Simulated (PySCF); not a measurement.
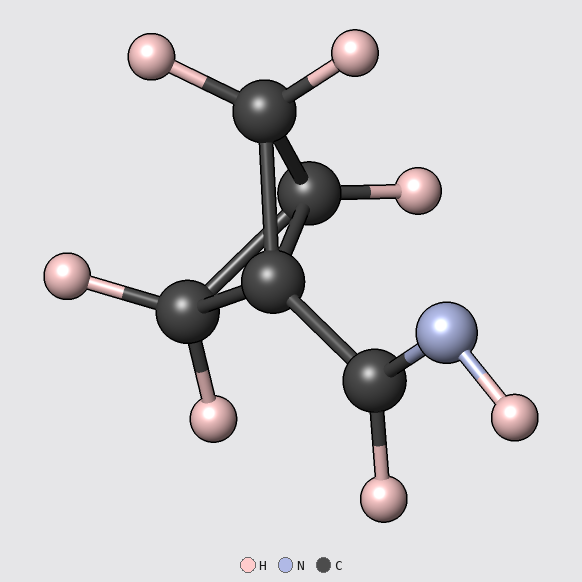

Figure drawn from computed geometries.

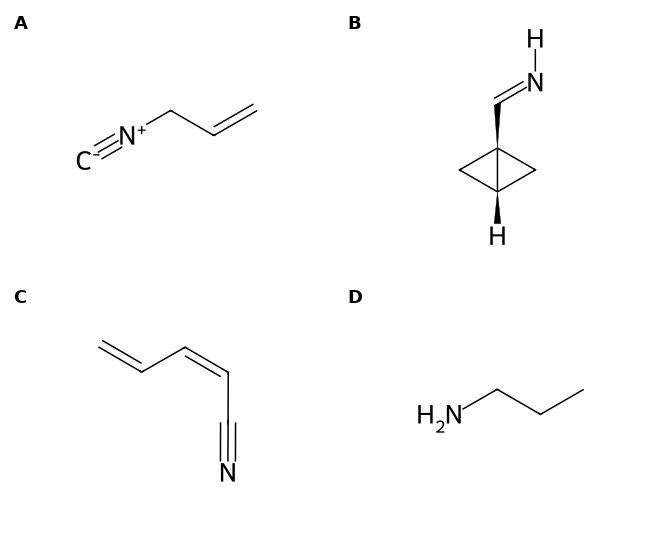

> The first picture shows one of the molecules drawn in the second. Which?

B, `[H]/N=C/[C@]12C[C@H]1C2`.

Cost: 4 timed runs behind this (inputs of 10 to 13 atoms) needed 19 to 50 s of wall time each, on one thread of various AMD EPYC, Arm Neoverse and Intel Xeon processors. The hosts were shared with other jobs, which can slow a run.
